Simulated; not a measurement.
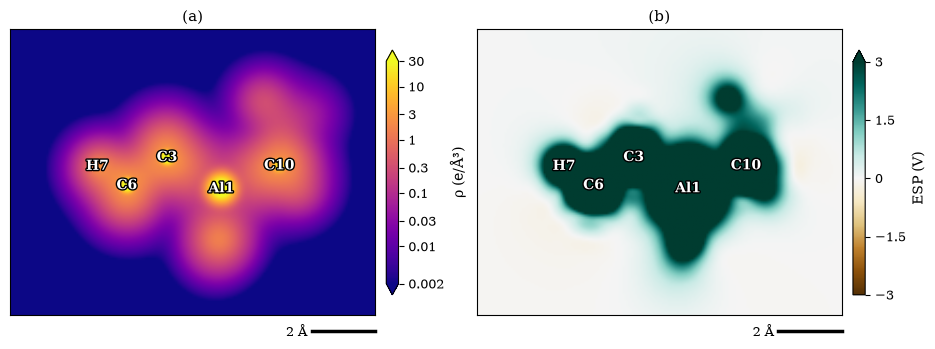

*C₄H₁₁AlClF. (a) electron density; (b) molecular electrostatic potential on the plane of atoms C3, C6 and H7.*

All numbers below come from RKS PBE-D4/6-31G*.

The calculation's input:

```
crystal:
  periodic: [false, false, false]
  atoms:
    - { symbol: Al, position_ang: [-0.019062, 0.176071, -0.128083] }
    - { symbol: F, position_ang: [-0.104394, 0.315568, 1.56061] }
    - { symbol: C, position_ang: [1.791148, 0.077753, -0.89989] }
    - { symbol: H, position_ang: [2.018332, -1.005997, -0.990474] }
    - { symbol: H, position_ang: [1.763904, 0.4529, -1.941793] }
    - { symbol: C, position_ang: [2.906438, 0.777568, -0.098623] }
    - { symbol: H, position_ang: [3.908807, 0.595515, -0.536588] }
    - { symbol: H, position_ang: [2.757616, 1.874609, -0.068518] }
    - { symbol: H, position_ang: [2.93844, 0.428486, 0.952444] }
    - { symbol: C, position_ang: [-1.742911, 0.103403, -1.083388] }
    - { symbol: H, position_ang: [-2.281827, -0.796856, -0.726043] }
    - { symbol: H, position_ang: [-2.371181, 0.956381, -0.763987] }
    - { symbol: C, position_ang: [-1.612589, 0.070012, -2.619241] }
    - { symbol: H, position_ang: [-2.596955, -0.007338, -3.118217] }
    - { symbol: H, position_ang: [-1.122427, 0.980773, -3.008864] }
    - { symbol: H, position_ang: [-1.008391, -0.791661, -2.960845] }
    - { symbol: Cl, position_ang: [0.180384, -2.865785, 1.43921] }
    - { symbol: H, position_ang: [0.074767, -1.715401, 2.119689] }
basis:
  gaussian: { orbitals: "6-31G*" }
hamiltonian:
  xc: pbe
  dispersion: d4
relax:
  f_tol: 0.03
  max_steps: 50
output:
  orbitals: {}
```

Launched as:

```sh
dft run input.yaml --threads 4 --pin off --max-ram 5120MiB --backend cpu --events-out ev --progress --plain --runs-dir out
```

The fields are those of the run's last geometry, not of the input's.

> Interpret the plot.

The plane passes through Al, C and H nuclei.
C–C (1.54 Å): ρ is about 1.5 e/Å³ halfway.
C–Al (1.97 Å): ρ at the midpoint is about 0.71 e/Å³.
C–H (1.11 Å): the density is about 1.9 e/Å³ at the midpoint.
The potential has no marked negative region in this plane.

A run of the PBE-D4/6-31G* relaxation behind this (18 atoms in its input) took 61 s (wall time) on 4 threads of Arm Neoverse V1, with a peak memory of 0.21 GiB. The host was shared, and the program was a development build.
